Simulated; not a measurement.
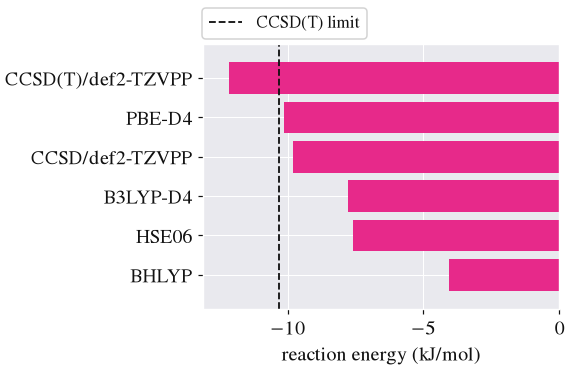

Electronic reaction energy of SiHSeF₃ (F[Si](F)(F)[SeH]) + BHCl₂ (ClBCl) → BHSeCl₂ (ClB(Cl)[SeH]) + SiHF₃ (F[SiH](F)F) (SMILES in brackets) at several levels (functionals in def2-TZVPP unless a basis is named), isolated molecules at PBE0-D4 triple-zeta geometries, minima by their frequencies, no zero-point or thermal terms. The line is frozen-core CCSD(T) at the basis limit (MP2 extrapolated from triple and quadruple zeta, plus CCSD(T) less MP2 in a smaller set). No dispersion term is added to HSE06 and BHLYP. The distance of CCSD(T)/def2-TZVPP and CCSD/def2-TZVPP to the limit includes basis error.

### What range do the values span, the line included?

From −12.2 kJ/mol (CCSD(T)/def2-TZVPP) to −4.1 kJ/mol (BHLYP).

### Give the values.

| level | kJ/mol | less CCSD(T) limit |
| --- | --- | --- |
| CCSD(T)/def2-TZVPP | −12.2 | −1.8 |
| PBE-D4 | −10.1 | 0.2 |
| CCSD/def2-TZVPP | −9.8 | 0.5 |
| B3LYP-D4 | −7.8 | 2.5 |
| HSE06 | −7.6 | 2.7 |
| BHLYP | −4.1 | 6.3 |
| CCSD(T) limit | −10.3 | 0.0 |

Caveats: no scalar relativity up to krypton; outer-core shells are correlated without core-valence functions, which makes the correlated values less sure.
